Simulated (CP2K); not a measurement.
# B3LYP/6-31G(d) (spherical functions) run of SiH2O (oxosilane)

Aim: the vertical ionisation energy of SiH2O (oxosilane) at B3LYP/6-31G* (spherical functions), from 2 runs. 

Program for the calculation: CP2K 2026.2.

1 further run of the same task is left out (it didn't finish). Runs told in other sessions of the task aren't counted.

## 1. The structure to begin with

SiH2O has 4 atoms, charge 0, and is taken as a singlet. SMILES: `O=[SiH2]`. Geometry: relaxed at PBE0-D4/def2-TZVP.

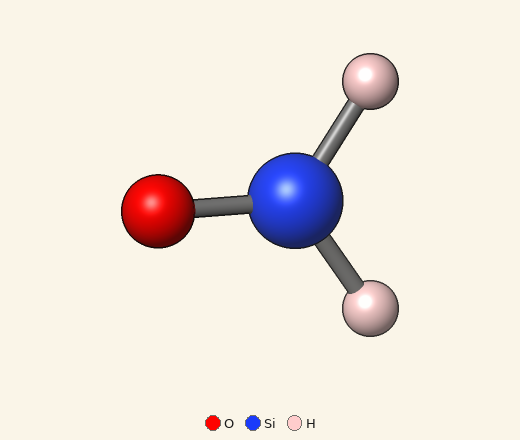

The structure, seen from a chosen angle (oxygen red, silicon blue, hydrogen pink).

## 2. The energy at B3LYP/6-31G(d) (spherical functions)

Contents of molecule.xyz:

```xyz
4

O     -0.283200     0.413500     1.469500
Si    -0.006700     0.009800     0.034900
H      0.439900    -1.346000    -0.376200
H     -0.150000     0.922700    -1.128300
```

Contents of gas.inp:

```
&GLOBAL
   PROJECT gas
   RUN_TYPE ENERGY
   PRINT_LEVEL MEDIUM
&END GLOBAL

&FORCE_EVAL
   METHOD QS
   &DFT
      BASIS_SET_FILE_NAME ./6_31gs.basis
      POTENTIAL_FILE_NAME POTENTIAL
      ! Quickstep
      &QS
         METHOD GAPW
         EPS_DEFAULT 1.0E-10
      &END QS
      &MGRID
         CUTOFF 280
         REL_CUTOFF 50
         NGRIDS 4
      &END MGRID
      &POISSON
         PERIODIC NONE
         POISSON_SOLVER MULTIPOLE
      &END POISSON
      ! self-consistent field
      &SCF
         SCF_GUESS ATOMIC
         EPS_SCF 1.0E-07
         MAX_SCF 80
         ADDED_MOS 3
         &DIAGONALIZATION
            ALGORITHM STANDARD
         &END DIAGONALIZATION
         &MIXING
            METHOD DIRECT_P_MIXING
            ALPHA 0.4
         &END MIXING
      &END SCF
      ! exchange and correlation
      &XC
         &XC_FUNCTIONAL
            &HYB_GGA_XC_B3LYP
            &END HYB_GGA_XC_B3LYP
         &END XC_FUNCTIONAL
         ! exact exchange
         &HF
            FRACTION 0.2
            &SCREENING
               EPS_SCHWARZ 1.0E-10
            &END SCREENING
            &MEMORY
               MAX_MEMORY 1050
            &END MEMORY
         &END HF
      &END XC
      &PRINT
         &MOMENTS
            PERIODIC F
            REFERENCE COM
            MAX_MOMENT 1
         &END MOMENTS
         &MO ON
            ENERGIES T
            OCCUPATION_NUMBERS T
            NDIGITS 6
            &EACH
               QS_SCF 0
            &END EACH
            ADD_LAST NUMERIC
         &END MO
         &LOWDIN ON
         &END LOWDIN
         &HIRSHFELD OFF
         &END HIRSHFELD
         &MO_MOLDEN ON
            NDIGITS 8
         &END MO_MOLDEN
      &END PRINT
   &END DFT
   &SUBSYS
      &CELL
         ABC 7.7 9.3 9.6
         PERIODIC NONE
      &END CELL
      &TOPOLOGY
         COORD_FILE_NAME molecule.xyz
         COORD_FILE_FORMAT XYZ
         &CENTER_COORDINATES
         &END CENTER_COORDINATES
      &END TOPOLOGY
      &KIND O
         BASIS_SET 6-31Gs
         POTENTIAL ALL
         LEBEDEV_GRID 194
         RADIAL_GRID 100
      &END KIND
      &KIND Si
         BASIS_SET 6-31Gs
         POTENTIAL ALL
         LEBEDEV_GRID 194
         RADIAL_GRID 100
      &END KIND
      &KIND H
         BASIS_SET 6-31Gs
         POTENTIAL ALL
         LEBEDEV_GRID 194
         RADIAL_GRID 100
      &END KIND
   &END SUBSYS
&END FORCE_EVAL
```

Run with:

```console
OMP_NUM_THREADS=1 cp2k.psmp -i gas.inp > gas.out 2>&1
```

The program printed:

```text
CP2K| version string:                                       CP2K version 2026.2
[...]
 GLOBAL| Method name                                                        CP2K
[...]
 GLOBAL| Run type                                                         ENERGY
[...]
 DFT| Spin restricted Kohn-Sham (RKS) calculation                            RKS
 DFT| Multiplicity                                                             1
[...]
 DFT| Charge                                                                   0
[...]
 FUNCTIONAL| HYB_GGA_XC_B3LYP:
[...]
 QS| Method:                                                                GAPW
[...]
 QS| Density cutoff [a.u.]:                                                140.0
[...]
 QS| Relative density cutoff [a.u.]:                                        25.0
[...]
                             - Atoms:                                          4
[...]
                             - Spherical basis functions:                     36
[...]
 Number of electrons:                                                         24
[...]
     1 P_Mix/Diag. 0.40E+00    1.9     0.40598015      -365.9715341412 -3.66E+02
[...]
    17 DIIS/Diag.  0.61E-07    0.9     0.00000001      -365.8944877374  2.84E-13
  *** SCF run converged in    17 steps ***
[...]
  Overlap energy of the core charge distribution:               0.00000061098563
  Self energy of the core charge distribution:               -201.39147539033488
  Core Hamiltonian energy:                                   -167.33509588355051
  Hartree energy:                                              56.18888699344773
  Exchange-correlation energy:                                 -8.12818411137969
  Hartree-Fock Exchange energy:                                -5.85614001093776
[...]
                     Mulliken Population Analysis
 #  Atom  Element  Kind  Atomic population                           Net charge
       1     O        1          8.503700                             -0.503700
       2     Si       2         13.361383                              0.638617
       3     H        3          1.067511                             -0.067511
       4     H        3          1.067405                             -0.067405
 # Total charge                             24.000000                 -0.000000
[...]
  Dipole moment [Debye]
    X=  0.6297945E+00 Y= -0.9091112E+00 Z= -0.3213202E+01  Total=      3.3982042
 ENERGY| Total FORCE_EVAL ( QS ) energy [hartree]           -365.894487737378427
[...]
```

It took 18 s on 1 thread of AMD EPYC 9B45 (Zen 5), shared host; peak memory 0.48 GiB.

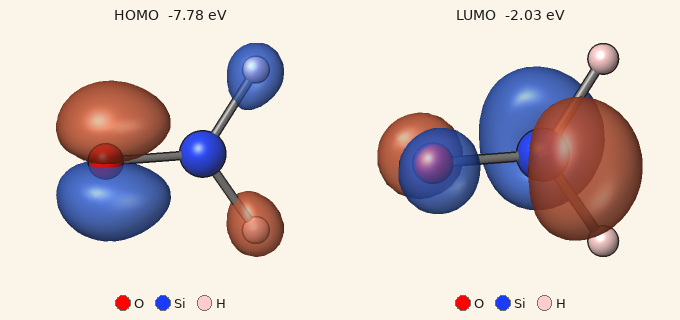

Frontier orbitals of this run, surfaces at ±0.2 Å^-3/2.

## 3. The doublet cation at the same level

Contents of job.inp:

```
&FORCE_EVAL
   METHOD QUICKSTEP
   &DFT
      BASIS_SET_FILE_NAME ./6_31gs.basis
      POTENTIAL_FILE_NAME POTENTIAL
      CHARGE 1
      MULTIPLICITY 2
      LSD T
      &QS
         METHOD GAPW
         EPS_DEFAULT 1.0E-10
      &END QS
      &MGRID
         CUTOFF 280
         REL_CUTOFF 50
         NGRIDS 4
      &END MGRID
      # isolated system
      &POISSON
         PERIODIC NONE
         POISSON_SOLVER MULTIPOLE
      &END POISSON
      # self-consistent field
      &SCF
         SCF_GUESS ATOMIC
         EPS_SCF 1.0E-06
         MAX_SCF 60
         ADDED_MOS 3
         &DIAGONALIZATION
            ALGORITHM STANDARD
         &END DIAGONALIZATION
         &MIXING
            METHOD DIRECT_P_MIXING
            ALPHA 0.4
         &END MIXING
      &END SCF
      # exchange and correlation
      &XC
         &XC_FUNCTIONAL
            &HYB_GGA_XC_B3LYP
            &END HYB_GGA_XC_B3LYP
         &END XC_FUNCTIONAL
         # exact exchange
         &HF
            FRACTION 0.2
            &SCREENING
               EPS_SCHWARZ 1.0E-10
            &END SCREENING
            &MEMORY
               MAX_MEMORY 1050
            &END MEMORY
         &END HF
      &END XC
      # extra output
      &PRINT
         &MOMENTS
            PERIODIC F
            REFERENCE COM
            MAX_MOMENT 1
         &END MOMENTS
         &MO ON
            ENERGIES T
            OCCUPATION_NUMBERS T
            NDIGITS 6
            &EACH
               QS_SCF 0
            &END EACH
            ADD_LAST NUMERIC
         &END MO
         &LOWDIN ON
         &END LOWDIN
         &HIRSHFELD OFF
         &END HIRSHFELD
      &END PRINT
   &END DFT
   # atoms, cell and kinds
   &SUBSYS
      # vacuum box
      &CELL
         ABC 7.7 9.3 9.6
         PERIODIC NONE
      &END CELL
      &COORD
         O      3.488450     5.275150     6.098900
         Si     3.764950     4.871450     4.664300
         H      4.211550     3.515650     4.253200
         H      3.621650     5.784350     3.501100
      &END COORD
      &KIND O
         BASIS_SET 6-31Gs
         POTENTIAL ALL
         LEBEDEV_GRID 194
         RADIAL_GRID 100
      &END KIND
      &KIND Si
         BASIS_SET 6-31Gs
         POTENTIAL ALL
         LEBEDEV_GRID 194
         RADIAL_GRID 100
      &END KIND
      &KIND H
         BASIS_SET 6-31Gs
         POTENTIAL ALL
         LEBEDEV_GRID 194
         RADIAL_GRID 100
      &END KIND
   &END SUBSYS
&END FORCE_EVAL

&GLOBAL
   PROJECT job
   RUN_TYPE ENERGY
   PRINT_LEVEL MEDIUM
&END GLOBAL
```

Run with:

```console
OMP_NUM_THREADS=1 cp2k.psmp job.inp > job.out
```

The program printed:

```text
CP2K| version string:                                       CP2K version 2026.2
[...]
 GLOBAL| Method name                                                        CP2K
[...]
 GLOBAL| Run type                                                         ENERGY
[...]
 DFT| Spin unrestricted (spin-polarized) Kohn-Sham calculation               UKS
 DFT| Multiplicity                                                             2
[...]
 DFT| Charge                                                                   1
[...]
 FUNCTIONAL| HYB_GGA_XC_B3LYP:
[...]
 QS| Method:                                                                GAPW
[...]
 QS| Density cutoff [a.u.]:                                                140.0
[...]
 QS| Relative density cutoff [a.u.]:                                        25.0
[...]
                             - Atoms:                                          4
[...]
                             - Spherical basis functions:                     36
[...]
 Number of electrons:                                                         12
[...]
     1 P_Mix/Diag. 0.40E+00    2.4     0.23590961      -356.8268270342 -3.57E+02
[...]
    21 DIIS/Diag.  0.31E-06    1.6     0.00000017      -365.5031655719 -2.40E-11
  *** SCF run converged in    21 steps ***
[...]
  Overlap energy of the core charge distribution:               0.00000061098563
  Self energy of the core charge distribution:               -201.39147539033488
  Core Hamiltonian energy:                                   -167.63588032422180
  Hartree energy:                                              56.55234541026893
  Exchange-correlation energy:                                 -7.86182437306366
  Hartree-Fock Exchange energy:                                -5.80164625786255
[...]
  Ideal and single determinant S**2 :                    0.750000       0.757473
[...]
                     Mulliken Population Analysis
 #  Atom  Element  Kind  Atomic population (alpha,beta) Net charge  Spin moment
       1     O        1         4.497566     3.620483    -0.118050     0.877083
       2     Si       2         6.502936     6.607984     0.889080    -0.105048
       3     H        3         0.499938     0.385917     0.114145     0.114021
       4     H        3         0.499559     0.385616     0.114825     0.113943
 # Total charge and spin       12.000000    11.000000     1.000000     1.000000
[...]
  Dipole moment [Debye]
    X=  0.6769521E+00 Y= -0.9838764E+00 Z= -0.3484241E+01  Total=      3.6832344
 ENERGY| Total FORCE_EVAL ( QS ) energy [hartree]           -365.503165571946113
[...]
```

Wall time 35 s (1 thread of AMD EPYC 9B45 (Zen 5), shared host); peak memory 0.56 GiB.

## 4. Results

At B3LYP/6-31G* (spherical functions):

| quantity | value |
| --- | --- |
| singlet SiH2O: total energy | -365.89449 Eh |
| singlet SiH2O: dipole moment | 3.40 D |
| singlet SiH2O: HOMO energy | -7.78 eV |
| singlet SiH2O: LUMO energy | -2.03 eV |
| singlet SiH2O: HOMO–LUMO gap | 5.75 eV |
| doublet cation: total energy | -365.50317 Eh |
| doublet cation: HOMO energy (highest over α and β) | -17.59 eV |
| doublet cation: LUMO energy (lowest over α and β) | -13.59 eV |
| doublet cation: ⟨S²⟩ | 0.757 |
| vertical ionisation energy (to the doublet cation) | 10.648 eV |

**Reading.** The vertical ionisation energy comes to 10.65 eV (246 kcal/mol). −ε(HOMO) before ionisation, 7.78 eV, is 2.87 eV below this ionisation energy.
